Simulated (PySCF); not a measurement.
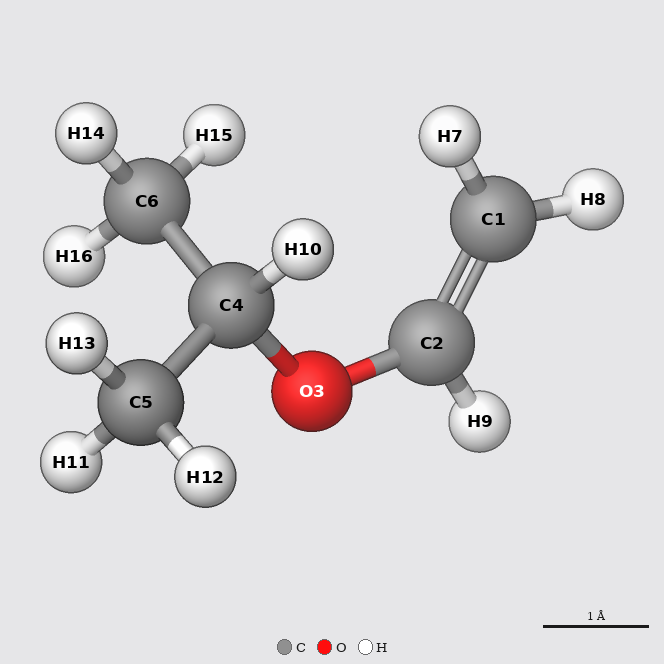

The view is orthographic, and the bar gives the scale. Computed geometry: PBE0-D3(BJ)/def2-SVP optimisation. No frequency run is at hand to confirm it as a minimum.

Give an XYZ file in the frame of the picture: x to the right, y up, z towards the viewer, origin at the mean of the atomic positions.

```xyz
16
C5H10O
C    2.15   0.70  -0.74
C    1.56  -0.48  -0.93
O    0.41  -0.95  -0.43
C   -0.37  -0.13   0.43
C   -1.23  -1.06   1.25
C   -1.18   0.87  -0.37
H    1.74   1.50  -0.12
H    3.11   0.89  -1.23
H    2.02  -1.24  -1.58
H    0.32   0.41   1.11
H   -1.90  -1.63   0.59
H   -0.61  -1.77   1.81
H   -1.85  -0.49   1.96
H   -1.76   1.53   0.29
H   -0.53   1.51  -1.00
H   -1.88   0.34  -1.04
```

Time and hardware: the PBE0-D3(BJ)/def2-SVP geometry optimisation behind this (16 atoms in its input) took 30 s (wall time) on one thread (processor not recorded).
